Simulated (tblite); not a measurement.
C4H8BrGa: frequency calculation

The run: frequency calculation of C4H8BrGa. Method and program: GFN2-xTB harmonic vibrations, gas phase (tblite 0.8.0).

It belongs to a series of runs on one base structure; here: H on C replaced by Br.

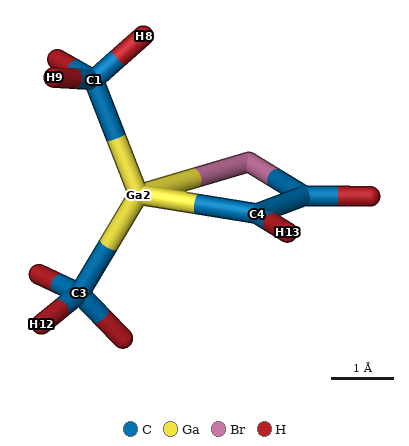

The input geometry (stick view, seen at a tilt; atoms are numbered from 1 in the order of the input). Sticks mark near contacts.

Input
```
{"job": {"kind": "ir", "xc": "GFN2-xTB", "basis": "xTB"}, "charge": 0, "multiplicity": 1}
C     -1.377147     1.685896    -0.172578
Ga    -0.331762    -0.040316     0.085946
C     -1.002147    -1.956007    -0.062832
C      1.631260     0.202986     0.670642
C      2.331535     0.257682    -0.445768
Br     1.325548     0.080710    -2.103936
H     -2.026295     1.613131    -1.050587
H     -0.704334     2.536591    -0.317274
H     -2.013135     1.907657     0.687904
H     -0.180504    -2.654422    -0.246364
H     -1.714029    -2.045770    -0.888929
H     -1.514654    -2.276868     0.847607
H      2.187082     0.302640     1.597829
H      3.387906     0.385617    -0.628805
```

The first line tells a small driver script what to run in tblite; the rest is the geometry in Å.

Launch command:
```bash
OMP_NUM_THREADS=1 python <driver script> task.json out
```

Output
```
mode    cm-1     km/mol
  1      50.6      0.09
  2      69.7      0.26
  3      78.0      0.92
  4      91.8      0.06
  5      99.3      0.17
  6     113.3      2.27
  7     136.7      8.60
  8     269.6     28.07
  9     307.9      3.94
 10     453.1      3.57
 11     481.6     44.76
 12     526.5     54.67
 13     599.5      1.55
 14     600.2     17.38
 15     601.8     32.90
 16     635.5    186.06
 17     663.7    140.70
 18     689.7     67.95
 19     882.1      0.06
 20    1057.1     17.88
 21    1188.1     53.28
 22    1274.6      0.20
 23    1281.7      0.37
 24    1438.9      2.29
 25    1443.6      0.54
 26    1449.2      0.05
 27    1452.5      2.02
 28    1583.2     91.60
 29    2930.8     21.60
 30    2932.6      7.09
 31    2936.1     20.17
 32    2938.3     32.39
 33    2948.5     55.17
 34    2951.3     15.51
 35    3000.6     30.42
 36    3042.5     27.94
```

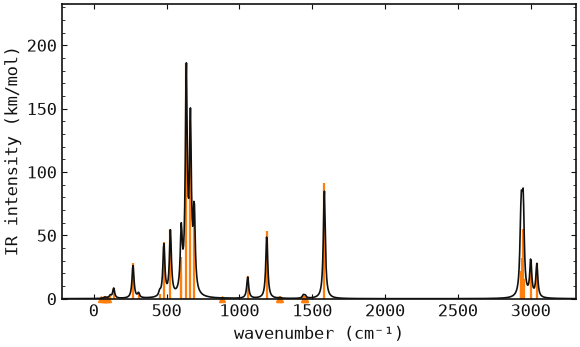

Harmonic infrared spectrum, unscaled: sticks (degenerate modes added up, dark ones marked on the axis) with a Lorentzian envelope of 16 cm⁻¹ full width, scaled to the tallest stick. 36 modes from 51 to 3042 cm⁻¹, none imaginary. The strongest line is at 636 cm⁻¹ (186 km/mol).

Summary

| quantity | value |
| --- | --- |
| outcome | converged |
| total energy | −485.7890 eV |
| zero-point energy | 61.7580 kcal/mol |
| hardware | 1 CPU thread, shared host |
| wall time | 1.4 s |
| peak memory | 0.18 GiB |

Hardware: one thread of Intel Xeon at 2.5 GHz. The machine was shared with other jobs.
